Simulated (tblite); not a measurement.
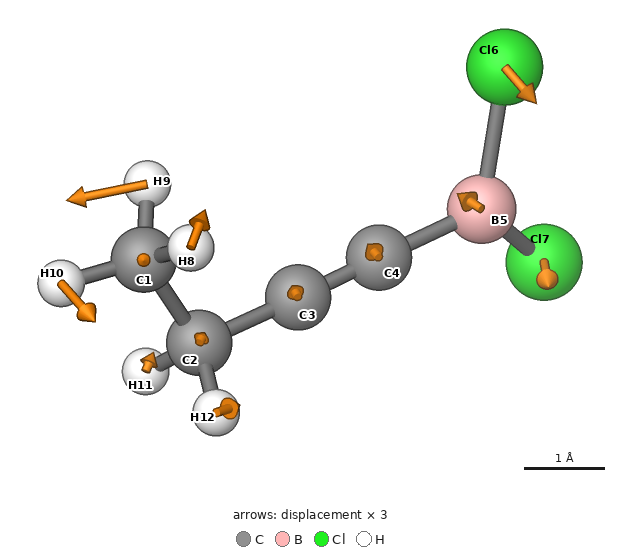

This is a relaxation of C4H5BCl2. The starting structure is drawn; orange arrows show the displacements, magnified 3 times. The two geometries are superimposed by the best rigid fit.

A ball-and-stick model, seen at a tilt.

These are results of GFN2-xTB geometry optimisation, gas phase (tblite), not measurements. 

**Describe the change and its energy.**

The atom that moves furthest after the best rigid fit is H9 (0.35 Å). By element the largest moves are H 0.35 Å, Cl 0.26 Å, B 0.15 Å, C 0.11 Å. Near-neighbour distances that change, for instance: B5–Cl7 1.850 → 1.726 Å, B5–Cl6 1.844 → 1.726 Å, C1–H8 1.137 → 1.087 Å, C4–B5 1.540 → 1.500 Å. Among the angles between lasting bonds that change: C4–B5–Cl6 115.7° → 120.4°, H9–C1–H10 113.2° → 108.7°, C3–C2–H12 111.5° → 108.3°. The energy falls by 54.9 kJ/mol in 51 geometry steps. Cost: 0.3 s on 1 thread of Arm Neoverse V1, on a shared host.
